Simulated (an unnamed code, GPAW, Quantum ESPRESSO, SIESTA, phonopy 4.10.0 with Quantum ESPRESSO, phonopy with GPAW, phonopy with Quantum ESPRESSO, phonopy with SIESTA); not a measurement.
**BeH2 (Fm-3m): phonons from several programs**

Wanted: supercells of BeH2 (Fm-3m) of one size, with several sources of forces.

Program: Quantum ESPRESSO 7.5. Level of theory: DFT LDA, plane waves, GBRV ultrasoft pseudopotentials (first level). Results are calculated unless marked as measured.

The structure was built from a prototype and need not be the compound's stable phase.

## Step 1: Starting point

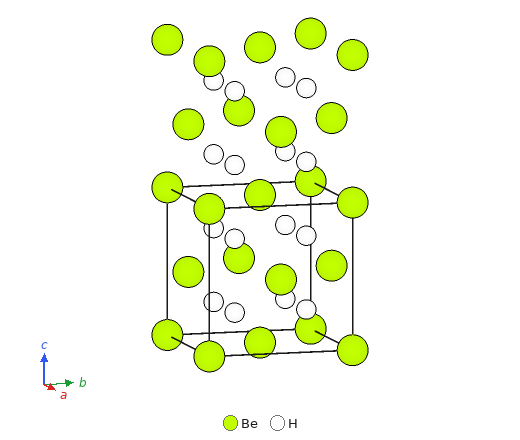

The starting structure, seen slightly off an axis (beryllium green, hydrogen white). 1×1×2 cells are drawn. This picture shows the conventional cell, with its axes. Some periodic images of atoms are drawn too.

Structure file:

```cif
data_structure
_symmetry_space_group_name_H-M 'P 1'
_symmetry_Int_Tables_number 1
_cell_length_a 3.1117
_cell_length_b 3.1117
_cell_length_c 3.1117
_cell_angle_alpha 60.000
_cell_angle_beta 60.000
_cell_angle_gamma 60.000
_cell_volume 21.30
loop_
_atom_site_label
_atom_site_type_symbol
_atom_site_fract_x
_atom_site_fract_y
_atom_site_fract_z
_atom_site_occupancy
Be1 Be 0.00000 0.00000 0.00000 1
H2 H 0.25000 0.25000 0.25000 1
H3 H 0.75000 0.75000 0.75000 1
```

## Step 2: A first look

A cheap run with smearing and empty bands tells whether the crystal has a gap, which sets the smearing width and the k meshes later on.

This step: DFT LDA, scalar-relativistic, plane waves, PAW; PAW set soft_1 (unnamed code).

Contents of input.yaml:

```yaml
crystal:
  lattice:
    - [0.0, 2.20028, 2.20028]
    - [2.20028, 0.0, 2.20028]
    - [2.20028, 2.20028, 0.0]
  atoms:
    - { symbol: Be, position: [0.0, 0.0, 0.0] }
    - { symbol: H, position: [0.25, 0.25, 0.25] }
    - { symbol: H, position: [0.75, 0.75, 0.75] }
kpoints:
  mp_grid: { grid: [8, 8, 8] }
hamiltonian:
  xc: lda
  pseudopotentials: { kind: paw, paw: { folder: soft_1 }, xc_functional: pbe }
scf:
  occupations: { method: gaussian, width: 0.1 }
output:
  forces: true
  stress: true
  eigenvalues: true
```

Launch:

```sh
$ dft run input.yaml --threads 4 --pin off --max-ram 9216MiB --backend cpu --events-out ev --progress --plain --runs-dir out
```

Numbers of over 12 decimals in the logs are rounded to 6 here.

Log:

```text
Engine: dft, aarch64-unknown-linux-gnu
Pseudopotentials: kind: paw
Pseudopotential: Be, paw, valence charge 2, recommended cutoff 420 eV (normal), soft_1/Be.paw
Pseudopotential: H, paw, valence charge 1, recommended cutoff 420 eV (normal), soft_1/H.paw
Functional definition: SPW92
  exchange = slater_x
  correlation = pw_c
Crystal: 3 atoms, lattice volume = 21.304 Å³
Basis set: ecut = 420 eV, 411 PW (Γ)
Bands: 6, of which v1, the nominal top of the filled ones, is band 2 counted from 1 (1 counted from 0)
Symmetry: 48 space group operations
Space group: Fm-3m (ITA 225), of the structure as read, at distance tolerance 2.8e-5 Å
k-points: 29 of 512
Non-local potential: Be, projectors of the file, l = 0: 2, l = 1: 2, l = 2: 1
Non-local potential: H, projectors of the file, l = 0: 2, l = 1: 1
PAW form: soft (Blöchl's): semilocal exchange-correlation on the pseudo side does not see the compensation charge
[...]
E_ewald      = -59.070506
  E_core_change = 0.030287  (= ΣΔE_core)
  E_smearing   = -0.002239  (= −TS)
  E_closure    = 0.000000  (closes the sum)
  Σ components = -117.816695   (vs F -117.816695, Δ=0.00e0)
--- Forces (eV/Å), atoms counted from 1 ---
  atom   1  Be    -0.00000000     0.00000000    -0.00000000
  atom   2  H     -0.00000000     0.00000000    -0.00000000
  atom   3  H     -0.00000000    -0.00000000    -0.00000000
  max |Σ_I F_I| component: 2.89e-19 eV/Å
--- Stress (GPa, compression-positive) ---
      -19.873226       0.000000       0.000000
        0.000000     -19.873226       0.000000
       -0.000000       0.000000     -19.873226
  P = ⅓ Tr σ = -19.8732 GPa (-198.732 kbar)
--- Band table (eV; the first three rows and the last of 29) ---
  k-point 0: bands = ["-7.7708", "6.2363", "10.6884", "10.6884", "10.6884", "16.1912"]
  k-point 1: bands = ["-7.4665", "5.3388", "9.6533", "10.3325", "10.3325", "16.8136"]
  k-point 2: bands = ["-6.5552", "2.6972", "9.4784", "9.7161", "9.7161", "15.0405"]
  k-point 28: bands = ["-1.4422", "-1.4422", "3.7054", "3.8810", "12.8136", "12.8136"]
[key lines of the parts left out:]
SCF converged after 7 iterations
Free energy (F): -117.816695 eV
Fermi energy:    3.596803 eV
```

Wall time 1.2 s (4 threads of Arm Neoverse V1, shared host); peak memory 0.3 GiB; 1.5 s of CPU time.

Worked out from the results:

```yaml
pressure: -19.87 GPa
volume_per_atom: 7.101 Å³
gap_on_the_k_mesh: 0 eV
```

No gap opens on this mesh, so smearing is kept; the start stands at -20 GPa.

## Step 3: The level's own cell, Quantum ESPRESSO LDA

A level has its own equilibrium cell, which is sought here; levels that aren't relaxed below take the first one's cell. Plane waves with GBRV ultrasoft potentials: the basis doesn't move with the atoms and converges with the cutoff.

This step: DFT LDA, plane waves, GBRV ultrasoft pseudopotentials (Quantum ESPRESSO 7.5).

Contents of relax.py:

```python
import os
import numpy as np
from ase.io import read, write
from ase.calculators.espresso import Espresso, EspressoProfile
from ase.constraints import FixSymmetry
from ase.optimize import BFGS
from ase.filters import FrechetCellFilter

def calculator(label):
    return Espresso(profile=EspressoProfile(command='mpirun -n 4 pw.x -nk 4', pseudo_dir=os.path.abspath('pseudo')), directory=label,
                    pseudopotentials={'Be': 'Be.upf', 'H': 'H.upf'}, kpts=(16, 16, 16),
                    input_data=dict(ecutwfc=61.0, ecutrho=366.0, occupations='smearing', smearing='fd', degauss=0.00735, conv_thr=1e-10,
                                    mixing_beta=0.7, electron_maxstep=200, tprnfor=True, tstress=True))

atoms = read('POSCAR')
atoms.set_constraint(FixSymmetry(atoms, symprec=1e-3))
atoms.calc = calculator('relax')
opt = BFGS(FrechetCellFilter(atoms), trajectory='relax.traj')
if not opt.run(fmax=0.002, steps=80):
    raise RuntimeError('relaxation not converged')
print('cell', atoms.cell.cellpar().round(4), 'volume per atom', round(atoms.get_volume() / len(atoms), 4))
```

Contents of POSCAR:

```
Be H 
 1.0000000000000000
     0.0000000000000000    2.2002799999999998    2.2002799999999998
     2.2002799999999998    0.0000000000000000    2.2002799999999998
     2.2002799999999998    2.2002799999999998    0.0000000000000000
 Be  H  
   1   2
Direct
  0.0000000000000000  0.0000000000000000 -0.0000000000000000
  0.2500000000000000  0.2500000000000000  0.2500000000000000
  0.7500000000000000  0.7500000000000000  0.7500000000000001
```

Launch:

```sh
$ python relax.py
```

Log:

```text
[clock times left out]
Step          Energy          fmax
BFGS:    0     -410.487292        0.879801
BFGS:    1     -410.520002        0.855169
BFGS:    2     -410.902739        0.401417
BFGS:    3     -410.986378        0.103718
BFGS:    4     -410.991531        0.009000
BFGS:    5     -410.991570        0.000169
cell [ 2.7634  2.7634  2.7634 60.     60.     60.    ] volume per atom 4.974
```

Step by step:

```csv
step,energy less that of the first step (eV),volume (Å³)
1,0.0000,21.30
2,-0.0327,21.04
3,-0.4154,17.22
4,-0.4991,14.43
5,-0.5042,14.97
6,-0.5043,14.92
```

```csv
"conventional cell, symmetrised",before,after,change
a (Å),4.401,3.908,-11.2 %
b (Å),4.401,3.908,-11.2 %
c (Å),4.401,3.908,-11.2 %
volume (Å³/atom),7.10,4.97,-30.0 %
```

The relaxed structure:

```cif
data_structure
_symmetry_space_group_name_H-M 'P 1'
_symmetry_Int_Tables_number 1
_cell_length_a 2.7634
_cell_length_b 2.7634
_cell_length_c 2.7634
_cell_angle_alpha 60.000
_cell_angle_beta 60.000
_cell_angle_gamma 60.000
_cell_volume 14.92
loop_
_atom_site_label
_atom_site_type_symbol
_atom_site_fract_x
_atom_site_fract_y
_atom_site_fract_z
_atom_site_occupancy
Be1 Be 0.00000 0.00000 0.00000 1
H2 H 0.25000 0.25000 0.25000 1
H3 H 0.75000 0.75000 0.75000 1
```

Worked out from the results:

* volume per atom: 4.974 Å³

The cutoff is raised for this step, since the stress converges more slowly than the forces and a low one would shrink the cell.

## Step 4: Forces on displaced supercells, Quantum ESPRESSO LDA (own cell)

Moving one atom of a 2×2×2 supercell by 0.02 Å and reading all forces gives a row of force constants; symmetry keeps the number of cells small.

Contents of forces.py:

```python
import os
import numpy as np
from ase.io import read, write
from ase.calculators.espresso import Espresso, EspressoProfile
from glob import glob

def calculator(label):
    return Espresso(profile=EspressoProfile(command='mpirun -n 4 pw.x -nk 4', pseudo_dir=os.path.abspath('pseudo')), directory=label,
                    pseudopotentials={'Be': 'Be.upf', 'H': 'H.upf'}, kpts=(7, 7, 7),
                    input_data=dict(ecutwfc=45.0, ecutrho=270.0, occupations='smearing', smearing='fd', degauss=0.00735, conv_thr=1e-10,
                                    mixing_beta=0.7, electron_maxstep=200, tprnfor=True, tstress=False))

forces = []
for name in sorted(glob('POSCAR-*')):
    atoms = read(name, format='vasp')
    atoms.calc = calculator(name.replace('POSCAR', 'disp'))
    forces.append(atoms.get_forces())
    print(name, 'energy', round(atoms.get_potential_energy(), 6), 'eV  largest force', round(float(abs(forces[-1]).max()), 5), 'eV/A', flush=True)
np.save('forces.npy', np.array(forces))
```

Contents of POSCAR:

```
Be H 
 1.0000000000000000
     0.0000000000000000    1.9540298999999997    1.9540298999999990
     1.9540298999999992    0.0000000000000000    1.9540298999999992
     1.9540298999999992    1.9540298999999997    0.0000000000000000
 Be  H  
   1   2
Direct
  0.0000000000000000  0.0000000000000000 -0.0000000000000000
  0.2500000000000000  0.2500000000000000  0.2500000000000000
  0.7499999999999999  0.7500000000000000  0.7500000000000000
```

Contents of displace.py:

```python
import phonopy
from phonopy.interface.calculator import read_crystal_structure, write_supercells_with_displacements

cell, info = read_crystal_structure('POSCAR', interface_mode='vasp')
ph = phonopy.Phonopy(cell, supercell_matrix=[2, 2, 2], primitive_matrix='P')
ph.generate_displacements(distance=0.02)
write_supercells_with_displacements('vasp', ph.supercell, ph.supercells_with_displacements)
ph.save('phonopy_disp.yaml')
print(len(ph.supercells_with_displacements), 'displaced supercells of', len(ph.supercell), 'atoms')
```

Launch:

```sh
$ python displace.py
$ python forces.py
```

Log:

```text
POSCAR-001 energy -3287.920177 eV  largest force 0.01868 eV/A
POSCAR-002 energy -3287.919879 eV  largest force 0.03943 eV/A
```

The largest force components lie between 0.019 and 0.039 eV/Å. The forces are taken at 45 Ry, well under the cutoff of the relaxation, so they carry a larger basis error.

## Step 5: From forces to phonons, Quantum ESPRESSO LDA (own cell)

Forces over shifts give the constants, symmetry fills in the rest, and the drift of the forces is removed so that the acoustic modes vanish at Γ. Only wavevectors that fit the supercell are exact.

Contents of phonons.py:

```python
import numpy as np
import phonopy

ph = phonopy.load('phonopy_disp.yaml', produce_fc=False, is_nac=False)
f = np.load('forces.npy')
ph.forces = f - f.mean(axis=1, keepdims=True)
ph.produce_force_constants()
ph.symmetrize_force_constants()
ph.run_mesh([2, 2, 2], is_gamma_center=True)
for q, w, x in zip(ph.mesh.qpoints, ph.mesh.weights, ph.mesh.frequencies):
    print('q', np.round(q, 4), 'weight', w, 'THz', np.round(x, 3))
ph.run_mesh([15, 15, 15], is_gamma_center=True)
ph.run_thermal_properties(temperatures=[100, 300], cutoff_frequency=0.05)
for t, F, S, C in zip(*ph.thermal_properties.thermal_properties):
    print(f'T {t:.0f} K  F {F:.3f} kJ/mol  S {S:.3f} J/K/mol  Cv {C:.3f} J/K/mol')
```

Launch:

```sh
$ python phonons.py
```

Log:

```text
q [0. 0. 0.] weight 1 THz [-0.     0.     0.    14.153 14.153 14.153 36.548 36.548 36.548]
q [-0.5  0.   0. ] weight 4 THz [ 1.774  1.774  6.904 24.013 27.817 31.002 31.002 31.332 31.332]
q [-0.5 -0.5  0. ] weight 3 THz [-45.069 -12.927 -12.927  -6.446  -6.446  13.754  39.28   39.28   41.092]
T 100 K  F 30.937 kJ/mol  S 5.604 J/K/mol  Cv 8.156 J/K/mol
T 300 K  F 28.147 kJ/mol  S 22.119 J/K/mol  Cv 23.798 J/K/mol
```

Numbers from this step:

| Item | Value |
| --- | --- |
| share of modes beyond 3i cm⁻¹ on the dense interpolated mesh | 0.2697 |
| lowest frequency on the path | -1503 cm⁻¹ |
| highest optical zone-centre mode (no LO-TO term) | 1219 cm⁻¹ |
| lowest optical zone-centre mode | 472.1 cm⁻¹ |
| lowest mode on the q mesh (acoustic ones at the zone centre apart) | -1503 cm⁻¹ |

No LO-TO term; unit eigenvectors of the mass-weighted matrix. Modes at Γ, with each element's share of the kinetic energy:

```csv
mode,frequency (cm⁻¹),symmetry,Be %,H %
1,0.0,T1u,82,18
2,0.0,T1u,82,18
3,0.0,T1u,82,18
4,472.1,T1u,18,82
5,472.1,T1u,18,82
6,472.1,T1u,18,82
7,1219.1,T2g,0,100
8,1219.1,T2g,0,100
9,1219.1,T2g,0,100
```

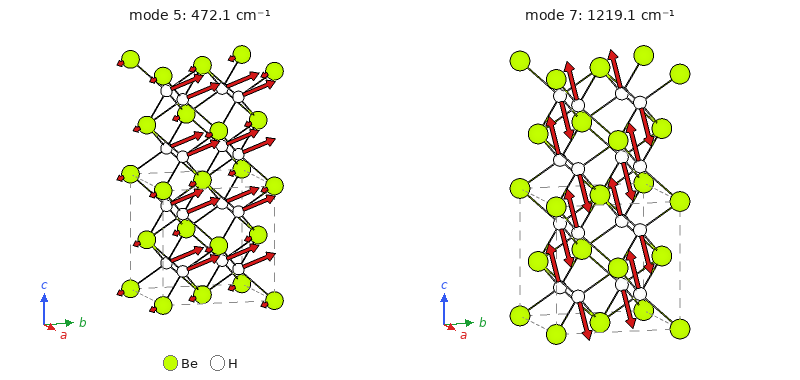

Displacement patterns of modes 5 and 7 at Γ; arrows are exaggerated. 1×1×2 conventional cells are drawn. Some periodic images of atoms are drawn too.

Frequencies (cm⁻¹) at each irreducible wavevector; negative means imaginary. Frequencies by wavevector:

```csv
q (fractions),star,mode 1,mode 2,mode 3,mode 4,mode 5,mode 6,mode 7,mode 8,mode 9
0 0 0,1,0,0,0,472.1,472.1,472.1,1219,1219,1219
-0.5 0 0,4,59.19,59.19,230.3,801,927.9,1034,1034,1045,1045
-0.5 -0.5 0,3,-1503,-431.2,-431.2,-215,-215,458.8,1310,1310,1371
```

Phonopy, no LO-TO term. The phonon branches at the labelled points (cm⁻¹):

```csv
point,branch 1,branch 2,branch 3,branch 4,branch 5,branch 6,branch 7,branch 8,branch 9
Γ,0,0,0,472,472,472,1219,1219,1219
X,-1503,-431,-431,-215,-215,459,1310,1310,1371
U,-1245,-298,-166,61,159,378,1241,1290,1404
jump to K,-1245,-298,-166,61,159,378,1241,1290,1404
Γ,0,0,0,472,472,472,1219,1219,1219
L,59,59,230,801,928,1034,1034,1045,1045
W,-1058,-1022,-204,282,282,951,951,1378,1404
X,-1503,-431,-431,-215,-215,459,1310,1310,1371
```

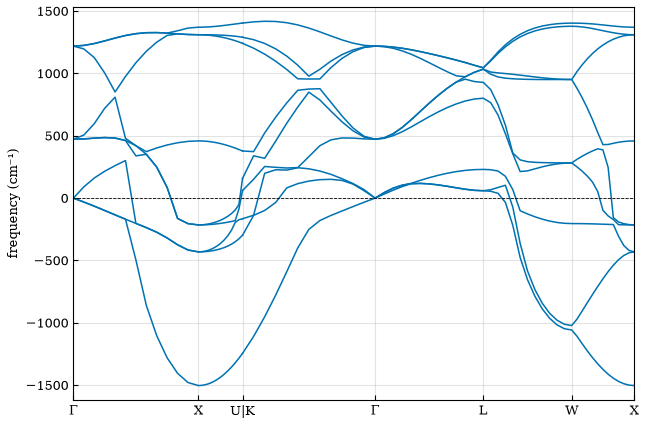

Phonon branches along the path.

Phonopy on the run's constants, 21x21x21 mesh, Gaussian sigma 21.3 cm-1. Table of phonon density of states by wavenumber; read off at these points; values in 1/cm⁻¹/cell:

```csv
wavenumber (cm⁻¹),Be,H
-1500.0,0,8.3e-5
-1400.0,0,3.9e-4
-1300.0,0,4.8e-4
-1200.0,0,6.7e-4
-1100.0,0,8.3e-4
-1000.0,0,9.5e-4
-900.0,0,0.00106
-800.0,0,0.00126
-700.0,1.0e-5,0.00105
-600.0,1.0e-5,0.00114
-500.0,3.7e-5,0.00129
-400.0,9.4e-5,0.00120
-300.0,4.3e-4,0.00111
-200.0,0.00547,7.6e-4
-158.1,0.00687,7.8e-4
-100.0,0.00470,3.4e-4
0.0,0.00108,6.9e-5
85.1,0.00384,3.4e-4
100.0,0.00382,3.3e-4
200.0,0.00586,7.0e-4
216.1,0.00672,7.9e-4
300.0,0.00612,0.00106
400.0,0.00291,0.00181
500.0,3.7e-4,0.00277
600.0,1.3e-4,0.00260
700.0,6.0e-5,0.00265
800.0,3.0e-5,0.00258
900.0,2.0e-5,0.00305
1000.0,1.0e-5,0.00367
1100.0,1.0e-5,0.00433
1200.0,1.0e-5,0.00598
1300.0,2.0e-5,0.0103
1320.0,3.0e-5,0.0112
1400.0,0,0.00633
```

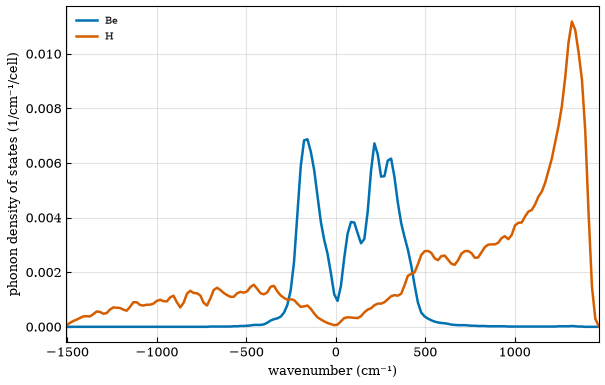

Phonon density of states against wavenumber.

The thermal lines of the log leave the imaginary modes out and are not taken as results.

The lowest mode on the 2×2×2 mesh, acoustic ones at Γ apart, is imaginary, 1503i cm⁻¹.

## Step 6: Relaxing the cell, GPAW LDA

A level has its own equilibrium cell, which is sought here; levels that aren't relaxed below take the first one's cell. Plane waves don't move with the atoms and converge with the cutoff; the PAW setups add fixed atomic parts.

This step: DFT LDA, scalar-relativistic, plane waves, GPAW PAW setups (GPAW 26.7.0).

Contents of relax.py:

```python
import os
import numpy as np
from ase.io import read, write
from gpaw import GPAW, PW, FermiDirac
from ase.constraints import FixSymmetry
from ase.optimize import BFGS
from ase.filters import FrechetCellFilter

def calculator(label):
    return GPAW(mode=PW(850), xc='LDA', kpts={'size': (18, 18, 18), 'gamma': True}, occupations=FermiDirac(0.1),
                convergence={'forces': 1e-4, 'density': 1e-7}, maxiter=200, txt=label + '.txt')

atoms = read('POSCAR')
atoms.set_constraint(FixSymmetry(atoms, symprec=1e-3))
atoms.calc = calculator('relax')
opt = BFGS(FrechetCellFilter(atoms), trajectory='relax.traj')
if not opt.run(fmax=0.002, steps=80):
    raise RuntimeError('relaxation not converged')
print('cell', atoms.cell.cellpar().round(4), 'volume per atom', round(atoms.get_volume() / len(atoms), 4))
```

POSCAR is that of step 4.

Launch:

```sh
$ mpirun -n 4 gpaw python relax.py
```

Log:

```text
[clock times left out]
Step          Energy          fmax
BFGS:    0      -10.022493        0.028150
BFGS:    1      -10.022527        0.026896
BFGS:    2      -10.022897        0.000164
cell [ 2.7717  2.7717  2.7717 60.     60.     60.    ] volume per atom 5.0191
cell [ 2.7717  2.7717  2.7717 60.     60.     60.    ] volume per atom 5.0191
cell [ 2.7717  2.7717  2.7717 60.     60.     60.    ] volume per atom 5.0191
cell [ 2.7717  2.7717  2.7717 60.     60.     60.    ] volume per atom 5.0191
```

Relaxation path:

```csv
step,energy less that of the first step (eV),volume (Å³)
1,0.0000,14.92
2,0.0000,14.93
3,-0.0004,15.06
```

```csv
"conventional cell, symmetrised",before,after,change
a (Å),3.908,3.920,+0.3 %
b (Å),3.908,3.920,+0.3 %
c (Å),3.908,3.920,+0.3 %
volume (Å³/atom),4.97,5.02,+0.9 %
```

The relaxed structure:

```
Be H
1.0
     0.00000    1.95992    1.95992
     1.95992    0.00000    1.95992
     1.95992    1.95992    0.00000
Be H
1 2
Direct
  0.00000 0.00000 0.00000
  0.25000 0.25000 0.25000
  0.75000 0.75000 0.75000
```

Worked out from the results:

- volume per atom: 5.019 Å³

Its volume is 0.9 % above that of the first level. The cutoff is raised for this step, since the stress converges more slowly than the forces and a low one would shrink the cell.

## Step 7: Displaced cells, GPAW LDA (own cell)

Contents of forces.py:

```python
import os
import numpy as np
from ase.io import read, write
from gpaw import GPAW, PW, FermiDirac
from glob import glob
from ase.parallel import parprint, world

def calculator(label):
    return GPAW(mode=PW(650), xc='LDA', kpts={'size': (8, 8, 8), 'gamma': True}, occupations=FermiDirac(0.1),
                convergence={'forces': 1e-4, 'density': 1e-7}, maxiter=200, txt=label + '.txt')

forces = []
for name in sorted(glob('POSCAR-*')):
    atoms = read(name, format='vasp')
    atoms.calc = calculator(name.replace('POSCAR', 'disp'))
    forces.append(atoms.get_forces())
    parprint(name, 'energy', round(atoms.get_potential_energy(), 6), 'eV  largest force', round(float(abs(forces[-1]).max()), 5), 'eV/A', flush=True)
if world.rank == 0:
    np.save('forces.npy', np.array(forces))
```

Contents of POSCAR:

```
Be H 
 1.0000000000000000
     0.0000000000000000    1.9599177999999977    1.9599177999999979
     1.9599177999999988    0.0000000000000000    1.9599177999999986
     1.9599177999999988    1.9599177999999984    0.0000000000000000
 Be  H  
   1   2
Direct
  0.0000000000000000  0.0000000000000000  0.0000000000000000
  0.2500000000000000  0.2500000000000000  0.2500000000000000
  0.7500000000000000  0.7500000000000001  0.7499999999999999
```

displace.py is that of step 4.

Launch:

```sh
$ python displace.py
$ mpirun -n 4 gpaw python forces.py
```

Log:

```text
POSCAR-001 energy -80.103359 eV  largest force 0.01944 eV/A
POSCAR-002 energy -80.103086 eV  largest force 0.03813 eV/A
```

Worked out from the results:

| Quantity | Value |
| --- | --- |
| net force left over, by displaced cell | 0, 0 eV/Å |

The largest force components lie between 0.019 and 0.038 eV/Å. The forces are taken at 650 eV, well under the cutoff of the relaxation, so they carry a larger basis error.

[end of part 1 of 3]

[Host names and launcher messages were left out of these logs when they were recorded.]

[Logs are printed without paths, hosts, clocks, repeated set-up lines and the standing remarks that a program may print on its own settings, such as how far it seeks lower states.]

[Hosts, paths, dates, database ids (printed as entryN), source tags and the programs' standing remarks are cut or masked in the printed files.]
